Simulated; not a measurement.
**Geometry relaxation, with input and output: RuPb$_{3}$ (part 1 of 3)**

The run: geometry relaxation of RuPb$_{3}$ (P6₃/mmc, 8 atoms in the cell). Method and program: DFT PBE, scalar-relativistic, plane waves, PAW, no spin polarisation.

The structure was made by swapping elements on the sites of another compound; it need not be a known phase. It belongs to a series of runs on one base structure; here: Ni3Sn (D0_19) type (P6_3/mmc, No. 194). Figures and captions count atoms from 1; the log counts them from 0 in places.

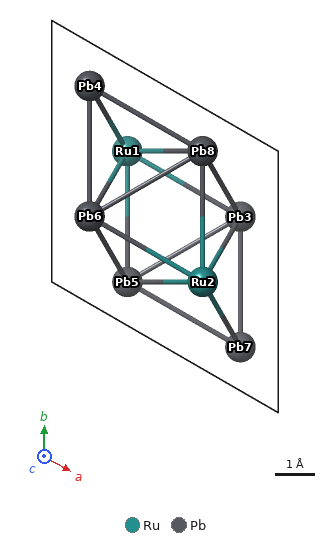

*The input geometry (ball-and-stick view of the cell of the calculation, along the c axis; atoms are numbered from 1 in the order of the input).*

**Results in brief**

| quantity | value |
| --- | --- |
| outcome | converged |
| space group (tolerance 0.01 Å) | P6₃/mmc (194) |
| electrons treated | 116 |
| free energy | −83191.7852 eV |
| Fermi energy | 11.424 eV |
| gap on the k-point mesh | none (metallic) |
| pressure | 0.26 GPa |
| final volume | 217.75 Å³ |
| largest force (length of the vector) at the end | under 0.001 eV/Å |
| final cell | a = 7.629 Å, b = 7.629 Å, c = 4.320 Å, α = 90.00°, β = 90.00°, γ = 120.00° |
| hardware | 1 thread of Arm Neoverse V2, 24 GiB of memory available, shared host |
| wall time | 84 s |
| peak memory | 0.51 GiB |

Spin–orbit coupling is left out, which matters for Pb.

**The input**
```yaml
crystal:
  lattice:
    - [6.7528603464, 0.0, 0.0]
    - [-3.3764301732, 5.8481486082, 0.0]
    - [0.0, 0.0, 5.4202123425]
  atoms:
    - { symbol: Ru, position: [0.3333333333, 0.6666666667, 0.25] }
    - { symbol: Ru, position: [0.6666666667, 0.3333333333, 0.75] }
    - { symbol: Pb, position: [0.833, 0.666, 0.25] }
    - { symbol: Pb, position: [0.167, 0.833, 0.75] }
    - { symbol: Pb, position: [0.334, 0.167, 0.25] }
    - { symbol: Pb, position: [0.167, 0.334, 0.75] }
    - { symbol: Pb, position: [0.833, 0.167, 0.25] }
    - { symbol: Pb, position: [0.666, 0.833, 0.75] }
basis:
  ecutwfc: 420
kpoints:
  mp_grid: { grid: [3, 3, 4] }
hamiltonian:
  xc: pbe
scf:
  occupations: { method: gaussian, width: 0.1 }
  lower_state_search: "off"
output:
  forces: true
  stress: true
  eigenvalues: true
relax:
  adjacent_minimum: "off"
  f_tol: 0.04
  max_steps: 70
  cell: { stress_tol: 0.4 }
```

Command:
```bash
dft run input.yaml --threads 1 --pin off --max-ram 2560MiB --backend cpu --events-out ev --progress --plain --runs-dir out
```

**The program's output**
```
Engine: dft, aarch64-unknown-linux-gnu
Pseudopotentials: kind: paw
Pseudopotential: Ru, paw, valence charge 16, recommended cutoff 420 eV (normal), Ru.paw
Pseudopotential: Pb, paw, valence charge 14, recommended cutoff 420 eV (normal), Pb.paw
Functional definition: PBE
  parameter kappa = 0.804
  parameter beta = 0.06672455060314922
  exchange = pbe_x(kappa = kappa, mu = beta*pi^2/3)
  correlation = pbe_c(beta = beta)
Crystal: 8 atoms, lattice volume = 214.054 Å³
Basis set: ecut = 420 eV, 4183 PW (Γ), exchange–correlation on 96×96×80 points (8 copies of the dense FFT grid, shifted against one another)
Bands: 70, of which v1, the nominal top of the filled ones, is band 58 counted from 1 (57 counted from 0)
Symmetry: 24 space group operations
Space group: P63/mmc (ITA 194), of the structure as read, at distance tolerance 6.0e-5 Å
k-points: 9 of 36
Non-local potential: Ru, projectors of the file, l = 0: 3, l = 1: 2, l = 2: 2, l = 3: 1
Non-local potential: Pb, projectors of the file, l = 0: 2, l = 1: 2, l = 2: 2, l = 3: 2
PAW form: soft (Blöchl's): semilocal exchange-correlation on the pseudo side does not see the compensation charge
PAW one-centre angular grid: Ru, 590 points (default); XC on 64 Gauss nodes
PAW one-centre angular grid: Pb, 590 points (default); XC on 64 Gauss nodes
Initial density: superposition of atomic densities (neutral atoms: chi_scale 0, normalization atom), corrected by the library's trained network
Initial wavefunctions: pseudopotential atomic-orbital guess
Functional: x = pbe(κ = 0.804, μ = 0.2195149727645171), c = pbe(β = 0.06672455060314922)
SCF iter   1: F=—  HF=-83190.621273 eV  |F-HF|=—  |Δ(HF+E_count)|=         —  Δρ=4.56e-3  dr2=4.29e-2  ethr=1.77e-3  ⟨swp⟩=7.9  Hψ=2678  notcnv=0  defer=2
preconditioner: auto → Kerker (q_TF=auto, 2.463 Å⁻¹)  [metal: Δε(μ)=0.019 eV  Ē_g=13.874 eV  σ=0.100 eV  W_gap=0.11  n_scr=58 (ndim 8)  ℏωp=25.4 eV  f_vac=0.000  D(μ)=14.62/eV (n_scr^D=150)]
SCF iter   2: F=—  HF=-83190.621831 eV  |F-HF|=—  |Δ(HF+E_count)|=   5.58e-4  Δρ=2.24e-3  dr2=1.12e-2  ethr=3.70e-5  ⟨swp⟩=1.4  Hψ=795  notcnv=0  defer=4
SCF iter   3: F=—  HF=-83190.621934 eV  |F-HF|=—  |Δ(HF+E_count)|=   1.03e-4  Δρ=4.11e-4  dr2=5.06e-4  ethr=9.67e-6  ⟨swp⟩=1.8  Hψ=787  notcnv=0  defer=4
SCF iter   4: F=—  HF=-83190.621944 eV  |F-HF|=—  |Δ(HF+E_count)|=   1.00e-5  Δρ=1.38e-4  dr2=8.57e-5  ethr=4.37e-7  ⟨swp⟩=2.1  Hψ=1040  notcnv=0  defer=4
SCF iter   5: F=—  HF=-83190.621780 eV  |F-HF|=—  |Δ(HF+E_count)|=   1.64e-4  Δρ=4.92e-5  dr2=8.59e-6  ethr=7.39e-8  ⟨swp⟩=2.0  Hψ=766  notcnv=0  defer=4
SCF iter   6: F=—  HF=-83190.621780 eV  |F-HF|=—  |Δ(HF+E_count)|=   9.12e-7  Δρ=1.39e-5  dr2=4.61e-7  ethr=7.40e-9  ⟨swp⟩=2.0  Hψ=756  notcnv=0  defer=4
SCF iter   7: F=-83190.621780 eV  HF=-83190.621780 eV  |F-HF|=1.94e-8  |Δ(HF+E_count)|=   9.05e-8  Δρ=4.29e-6  dr2=4.40e-8  ethr=8.62e-11  ⟨swp⟩=10.2  Hψ=3034  notcnv=0
SCF 1 converged in 7 iterations: F = -83190.621780 eV  dr2 = 4.40e-8
  greatest PAW one-centre occupation: 0.999 electrons in one spin orbital (limit 2), on the Ru atom at site 1 (counted from 0), in its partial waves of l = 0
relax step   1: F+E_penalty+E_count = -83190.62177958 eV  Δ(F+E_penalty+E_count) = +0.000e0 eV  max|allowed force component| = 1.016e0 eV/Å  Δτ_max = 0.0000 Å  P = -3.245 GPa  Ω = 214.054 Å³  (7 SCF iters, dr2 threshold 1.00e-7 eV, accepted)
Crystal: 8 atoms, lattice volume = 197.131 Å³
Basis set: ecut = 420 eV, 3797 PW (Γ), exchange–correlation on 96×96×80 points (8 copies of the dense FFT grid, shifted against one another)
Initial density: handed on by an earlier stage of this run
Initial wavefunctions: those handed on with the density
iter 1 solved again at ethr=8.13e-5 eV; its pass at ethr=3.10e-3 eV (dr2=9.43e-2 eV) is discarded
SCF iter   1: F=—  HF=-83190.828297 eV  |F-HF|=—  |Δ(HF+E_count)|=         —  Δρ=7.71e-3  dr2=9.46e-2  ethr=8.13e-5  ⟨swp⟩=1.4  Hψ=3875  notcnv=0
preconditioner: auto → Kerker (q_TF=auto, 2.498 Å⁻¹)  [metal: Δε(μ)=0.060 eV  Ē_g=14.255 eV  σ=0.100 eV  W_gap=0.32  n_scr=46 (ndim 8)  ℏωp=26.4 eV  f_vac=0.000  D(μ)=13.54/eV (n_scr^D=148)]
SCF iter   2: F=—  HF=-83190.819032 eV  |F-HF|=—  |Δ(HF+E_count)|=   9.26e-3  Δρ=4.26e-3  dr2=4.22e-2  ethr=8.13e-5  ⟨swp⟩=1.0  Hψ=630  notcnv=0
SCF iter   3: F=—  HF=-83190.815056 eV  |F-HF|=—  |Δ(HF+E_count)|=   3.98e-3  Δρ=8.61e-4  dr2=4.53e-3  ethr=3.64e-5  ⟨swp⟩=1.3  Hψ=636  notcnv=0
SCF iter   4: F=—  HF=-83190.814609 eV  |F-HF|=—  |Δ(HF+E_count)|=   4.47e-4  Δρ=3.18e-4  dr2=4.70e-4  ethr=3.90e-6  ⟨swp⟩=2.0  Hψ=735  notcnv=0
SCF iter   5: F=—  HF=-83190.814387 eV  |F-HF|=—  |Δ(HF+E_count)|=   2.22e-4  Δρ=1.05e-4  dr2=4.81e-5  ethr=4.06e-7  ⟨swp⟩=2.0  Hψ=762  notcnv=0
SCF iter   6: F=—  HF=-83190.814383 eV  |F-HF|=—  |Δ(HF+E_count)|=   4.08e-6  Δρ=3.41e-5  dr2=3.31e-6  ethr=4.15e-8  ⟨swp⟩=2.0  Hψ=782  notcnv=0
SCF iter   7: F=-83190.814383 eV  HF=-83190.814383 eV  |F-HF|=5.27e-8  |Δ(HF+E_count)|=   1.82e-8  Δρ=7.25e-6  dr2=1.56e-7  ethr=6.90e-10  ⟨swp⟩=7.8  Hψ=2921  notcnv=0
SCF 2 converged in 7 iterations: F = -83190.814383 eV  dr2 = 1.56e-7
relax step   2: F+E_penalty+E_count = -83190.81438269 eV  Δ(F+E_penalty+E_count) = -1.926e-1 eV  max|allowed force component| = 1.289e0 eV/Å  Δτ_max = 0.1950 Å  P = +3.380 GPa  Ω = 197.131 Å³  energy of the carried Pulay correction = +2.854e-3 eV  (7 SCF iters, dr2 threshold 8.00e-7 eV, accepted)
Crystal: 8 atoms, lattice volume = 204.824 Å³
Basis set: ecut = 420 eV, 4037 PW (Γ), exchange–correlation on 96×96×80 points (8 copies of the dense FFT grid, shifted against one another)
iter 1 solved again at ethr=3.34e-5 eV; its pass at ethr=3.10e-3 eV (dr2=3.87e-2 eV) is discarded
SCF iter   1: F=—  HF=-83191.236642 eV  |F-HF|=—  |Δ(HF+E_count)|=         —  Δρ=5.31e-3  dr2=3.79e-2  ethr=3.34e-5  ⟨swp⟩=2.3  Hψ=3952  notcnv=0
preconditioner: auto → Kerker (q_TF=auto, 2.482 Å⁻¹)  [metal: Δε(μ)=0.024 eV  Ē_g=14.070 eV  σ=0.100 eV  W_gap=0.13  n_scr=58 (ndim 8)  ℏωp=25.9 eV  f_vac=0.000  D(μ)=14.24/eV (n_scr^D=148)]
SCF iter   2: F=—  HF=-83191.232885 eV  |F-HF|=—  |Δ(HF+E_count)|=   3.76e-3  Δρ=2.76e-3  dr2=1.18e-2  ethr=3.27e-5  ⟨swp⟩=1.0  Hψ=630  notcnv=0
SCF iter   3: F=—  HF=-83191.231701 eV  |F-HF|=—  |Δ(HF+E_count)|=   1.18e-3  Δρ=5.72e-4  dr2=1.50e-3  ethr=1.01e-5  ⟨swp⟩=1.9  Hψ=870  notcnv=0
SCF iter   4: F=—  HF=-83191.231484 eV  |F-HF|=—  |Δ(HF+E_count)|=   2.17e-4  Δρ=3.01e-4  dr2=2.66e-4  ethr=1.29e-6  ⟨swp⟩=2.0  Hψ=703  notcnv=0
SCF iter   5: F=—  HF=-83191.231289 eV  |F-HF|=—  |Δ(HF+E_count)|=   1.95e-4  Δρ=1.43e-4  dr2=3.51e-5  ethr=2.29e-7  ⟨swp⟩=2.1  Hψ=972  notcnv=0
SCF iter   6: F=—  HF=-83191.231285 eV  |F-HF|=—  |Δ(HF+E_count)|=   4.39e-6  Δρ=2.91e-5  dr2=2.63e-6  ethr=3.02e-8  ⟨swp⟩=2.1  Hψ=867  notcnv=0
SCF iter   7: F=-83191.231285 eV  HF=-83191.231285 eV  |F-HF|=1.86e-8  |Δ(HF+E_count)|=   2.85e-7  Δρ=7.12e-6  dr2=1.33e-7  ethr=6.90e-10  ⟨swp⟩=8.8  Hψ=2773  notcnv=0
SCF 3 converged in 7 iterations: F = -83191.231285 eV  dr2 = 1.33e-7
relax step   3: F+E_penalty+E_count = -83191.23128485 eV  Δ(F+E_penalty+E_count) = -4.169e-1 eV  max|allowed force component| = 2.666e-1 eV/Å  Δτ_max = 0.0911 Å  P = -0.811 GPa  Ω = 204.824 Å³  energy of the carried Pulay correction = +1.528e-3 eV  (7 SCF iters, dr2 threshold 8.00e-7 eV, accepted)
Crystal: 8 atoms, lattice volume = 203.386 Å³
Basis set: ecut = 420 eV, 4001 PW (Γ), exchange–correlation on 96×96×80 points (8 copies of the dense FFT grid, shifted against one another)
iter 1 solved again at ethr=1.19e-5 eV; its pass at ethr=3.10e-3 eV (dr2=1.38e-2 eV) is discarded
SCF iter   1: F=—  HF=-83191.318467 eV  |F-HF|=—  |Δ(HF+E_count)|=         —  Δρ=1.94e-3  dr2=1.45e-2  ethr=1.19e-5  ⟨swp⟩=2.1  Hψ=3639  notcnv=0
preconditioner: auto → Kerker (q_TF=auto, 2.485 Å⁻¹)  [metal: Δε(μ)=0.043 eV  Ē_g=14.102 eV  σ=0.100 eV  W_gap=0.24  n_scr=58 (ndim 8)  ℏωp=26.0 eV  f_vac=0.000  D(μ)=12.16/eV (n_scr^D=136)]
SCF iter   2: F=—  HF=-83191.317212 eV  |F-HF|=—  |Δ(HF+E_count)|=   1.26e-3  Δρ=1.02e-3  dr2=5.03e-3  ethr=1.19e-5  ⟨swp⟩=1.0  Hψ=630  notcnv=0
SCF iter   3: F=—  HF=-83191.316584 eV  |F-HF|=—  |Δ(HF+E_count)|=   6.28e-4  Δρ=3.03e-4  dr2=2.28e-4  ethr=4.34e-6  ⟨swp⟩=1.1  Hψ=631  notcnv=0
SCF iter   4: F=—  HF=-83191.316382 eV  |F-HF|=—  |Δ(HF+E_count)|=   2.01e-4  Δρ=7.44e-5  dr2=1.43e-5  ethr=1.97e-7  ⟨swp⟩=2.0  Hψ=973  notcnv=0
SCF iter   5: F=—  HF=-83191.316381 eV  |F-HF|=—  |Δ(HF+E_count)|=   1.06e-6  Δρ=1.99e-5  dr2=1.13e-6  ethr=1.23e-8  ⟨swp⟩=2.3  Hψ=995  notcnv=0
SCF iter   6: F=-83191.316381 eV  HF=-83191.316381 eV  |F-HF|=2.45e-8  |Δ(HF+E_count)|=   8.22e-8  Δρ=4.39e-6  dr2=6.35e-8  ethr=6.90e-10  ⟨swp⟩=6.7  Hψ=2469  notcnv=0
SCF 4 converged in 6 iterations: F = -83191.316381 eV  dr2 = 6.35e-8
relax step   4: F+E_penalty+E_count = -83191.31638117 eV  Δ(F+E_penalty+E_count) = -8.510e-2 eV  max|allowed force component| = 1.585e-1 eV/Å  Δτ_max = 0.0195 Å  P = -0.061 GPa  Ω = 203.386 Å³  energy of the carried Pulay correction = +1.772e-3 eV  (6 SCF iters, dr2 threshold 8.00e-7 eV, accepted)
Crystal: 8 atoms, lattice volume = 202.997 Å³
Basis set: ecut = 420 eV, 3935 PW (Γ), exchange–correlation on 96×96×80 points (8 copies of the dense FFT grid, shifted against one another)
iter 1 solved again at ethr=7.84e-5 eV; its pass at ethr=3.10e-3 eV (dr2=9.10e-2 eV) is discarded
SCF iter   1: F=—  HF=-83191.469747 eV  |F-HF|=—  |Δ(HF+E_count)|=         —  Δρ=4.53e-3  dr2=9.48e-2  ethr=7.84e-5  ⟨swp⟩=1.4  Hψ=3731  notcnv=0
preconditioner: auto → Kerker (q_TF=auto, 2.485 Å⁻¹)  [metal: Δε(μ)=0.035 eV  Ē_g=14.149 eV  σ=0.100 eV  W_gap=0.20  n_scr=56 (ndim 8)  ℏωp=26.1 eV  f_vac=0.000  D(μ)=8.76/eV (n_scr^D=70)]
SCF iter   2: F=—  HF=-83191.463089 eV  |F-HF|=—  |Δ(HF+E_count)|=   6.66e-3  Δρ=2.56e-3  dr2=3.14e-2  ethr=7.84e-5  ⟨swp⟩=1.0  Hψ=630  notcnv=0
SCF iter   3: F=—  HF=-83191.459413 eV  |F-HF|=—  |Δ(HF+E_count)|=   3.68e-3  Δρ=4.41e-4  dr2=5.61e-4  ethr=2.70e-5  ⟨swp⟩=1.8  Hψ=639  notcnv=0
SCF iter   4: F=—  HF=-83191.459253 eV  |F-HF|=—  |Δ(HF+E_count)|=   1.60e-4  Δρ=1.18e-4  dr2=2.92e-5  ethr=4.83e-7  ⟨swp⟩=2.0  Hψ=1075  notcnv=0
SCF iter   5: F=—  HF=-83191.459254 eV  |F-HF|=—  |Δ(HF+E_count)|=   9.86e-7  Δρ=4.48e-5  dr2=4.04e-6  ethr=2.52e-8  ⟨swp⟩=2.7  Hψ=1106  notcnv=0
SCF iter   6: F=-83191.459253 eV  HF=-83191.459253 eV  |F-HF|=2.40e-7  |Δ(HF+E_count)|=   6.52e-8  Δρ=1.47e-5  dr2=6.03e-7  ethr=6.90e-10  ⟨swp⟩=7.8  Hψ=2923  notcnv=0
SCF 5 converged in 6 iterations: F = -83191.459253 eV  dr2 = 6.03e-7
relax step   5: F+E_penalty+E_count = -83191.45925322 eV  Δ(F+E_penalty+E_count) = -1.429e-1 eV  max|allowed force component| = 3.567e-3 eV/Å  Δτ_max = 0.0451 Å  P = +1.246 GPa  Ω = 202.997 Å³  energy of the carried Pulay correction = +1.839e-3 eV  (6 SCF iters, dr2 threshold 8.00e-7 eV, accepted)
Crystal: 8 atoms, lattice volume = 206.806 Å³
Basis set: ecut = 420 eV, 4035 PW (Γ), exchange–correlation on 96×96×80 points (8 copies of the dense FFT grid, shifted against one another)
iter 1 solved again at ethr=6.43e-5 eV; its pass at ethr=3.10e-3 eV (dr2=7.46e-2 eV) is discarded
SCF iter   1: F=—  HF=-83191.643870 eV  |F-HF|=—  |Δ(HF+E_count)|=         —  Δρ=4.46e-3  dr2=7.60e-2  ethr=6.43e-5  ⟨swp⟩=1.8  Hψ=3818  notcnv=0
preconditioner: auto → Kerker (q_TF=auto, 2.478 Å⁻¹)  [metal: Δε(μ)=0.074 eV  Ē_g=14.153 eV  σ=0.100 eV  W_gap=0.39  n_scr=56 (ndim 8)  ℏωp=25.8 eV  f_vac=0.000  D(μ)=8.36/eV (n_scr^D=68)]
SCF iter   2: F=—  HF=-83191.636628 eV  |F-HF|=—  |Δ(HF+E_count)|=   7.24e-3  Δρ=2.59e-3  dr2=2.66e-2  ethr=6.43e-5  ⟨swp⟩=1.0  Hψ=630  notcnv=0
SCF iter   3: F=—  HF=-83191.631866 eV  |F-HF|=—  |Δ(HF+E_count)|=   4.76e-3  Δρ=4.58e-4  dr2=8.07e-4  ethr=2.29e-5  ⟨swp⟩=2.0  Hψ=687  notcnv=0
SCF iter   4: F=—  HF=-83191.631748 eV  |F-HF|=—  |Δ(HF+E_count)|=   1.18e-4  Δρ=1.32e-4  dr2=6.17e-5  ethr=6.96e-7  ⟨swp⟩=2.0  Hψ=805  notcnv=0
SCF iter   5: F=—  HF=-83191.631602 eV  |F-HF|=—  |Δ(HF+E_count)|=   1.47e-4  Δρ=4.13e-5  dr2=9.82e-6  ethr=5.32e-8  ⟨swp⟩=2.3  Hψ=1010  notcnv=0
SCF iter   6: F=—  HF=-83191.631601 eV  |F-HF|=—  |Δ(HF+E_count)|=   5.47e-7  Δρ=1.82e-5  dr2=2.04e-6  ethr=8.47e-9  ⟨swp⟩=2.0  Hψ=923  notcnv=0
SCF iter   7: F=-83191.631601 eV  HF=-83191.631601 eV  |F-HF|=8.92e-8  |Δ(HF+E_count)|=   1.48e-7  Δρ=6.59e-6  dr2=2.21e-7  ethr=6.90e-10  ⟨swp⟩=7.6  Hψ=2408  notcnv=0
SCF 6 converged in 7 iterations: F = -83191.631601 eV  dr2 = 2.21e-7
```
